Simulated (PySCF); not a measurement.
# C₇H₁₅NSi: what the fields show

Input file:

```
{"job": {"kind": "nmr", "xc": "PBE0", "basis": "pcSseg-1"}, "charge": 0, "multiplicity": 1}
C      3.751457     0.248673     0.009484
C      3.155446    -0.891899    -0.299444
Si     1.336813    -1.303391    -0.024649
C      0.409090     0.283619     0.461906
C     -1.128488     0.258332     0.434552
C     -1.677550    -0.952334     1.195411
N     -1.578137     1.449376     1.149319
C     -1.594474     0.181468    -1.002765
C     -2.263700     1.115230    -1.652817
H      4.802434     0.424605    -0.167052
H      3.212753     1.068546     0.456860
H      3.757752    -1.674802    -0.744745
H      0.825956    -1.893314    -1.272903
H      1.245851    -2.312947     1.041509
H      0.697575     0.557722     1.479150
H      0.737092     1.102564    -0.184113
H     -2.764621    -0.905730     1.233827
H     -1.385648    -1.879239     0.710545
H     -1.295407    -0.943972     2.212195
H     -2.591361     1.497762     1.155888
H     -1.225389     2.286876     0.698925
H     -1.328159    -0.737893    -1.505200
H     -2.553253     2.049296    -1.196452
H     -2.557765     0.991219    -2.681479
```

Command:

```sh
OMP_NUM_THREADS=1 python probes_run.py task.json out
```

Geometry: GFN2-xTB.

Theory: PySCF, PBE0/pcSseg-1, SCF density, gas phase, non-relativistic.

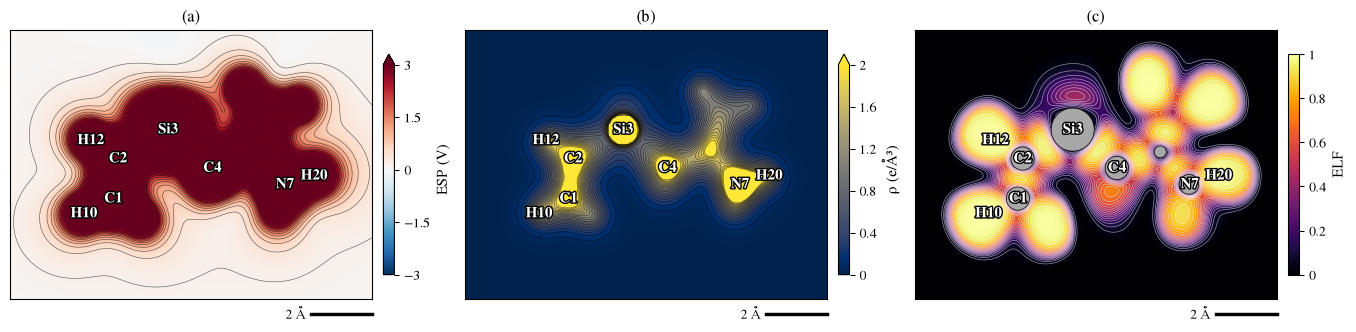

Figure 1. (a) electrostatic potential; (b) electron density; (c) electron localisation function on the plane of atoms C2, Si3 and C4. Grey discs cover the atomic cores in the ELF map.

### Read the bonding off the picture.

The section cuts through C, Si, N and H sites.
C–C (1.32 Å): ρ at the midpoint is about 2.3 e/Å³; the ELF peaks at about 0.90 between the atoms; a multiple bond.
C–Si (1.88 Å): the density is about 0.93 e/Å³ at the midpoint; the ELF peaks at about 0.95 between the atoms: a covalent bond.
N–H (1.01 Å): the density is about 2.8 e/Å³ at the midpoint; the ELF climbs to about 1 towards the hydrogen, as it does in any bond to H (a covalent bond by its length).
C–H (1.08 Å): ρ is about 2 e/Å³ halfway; the ELF climbs to about 1 towards the hydrogen: a covalent bond by its length.
The potential has no marked negative region in this plane.

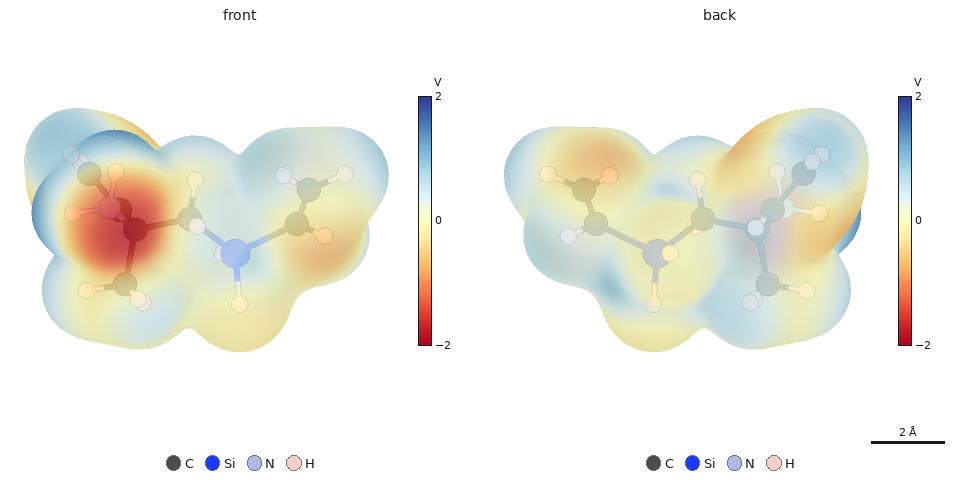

Figure 2. The electrostatic potential painted on the density surface at 0.002 e/bohr³, seen from the front and from behind; red is negative and blue positive.

### Where is the surface potential most negative and most positive?

The most negative region (about −1.7 V, or −39 kcal/mol for a unit charge) lies over N7, the most positive (about +1.3 V, or +30 kcal/mol for a unit charge) over H20 and H21. N7 is a likely acceptor of a hydrogen bond.

### What dipole moment does the calculation give?

Its dipole moment is 0.94 D.

Run time: the PBE0/pcSseg-1 NMR shielding run behind this (24 atoms in its input) took 65 s of wall time on one thread of Arm Neoverse V1, with a peak memory of 1.1 GiB. The host was shared with other jobs, which can slow a run.
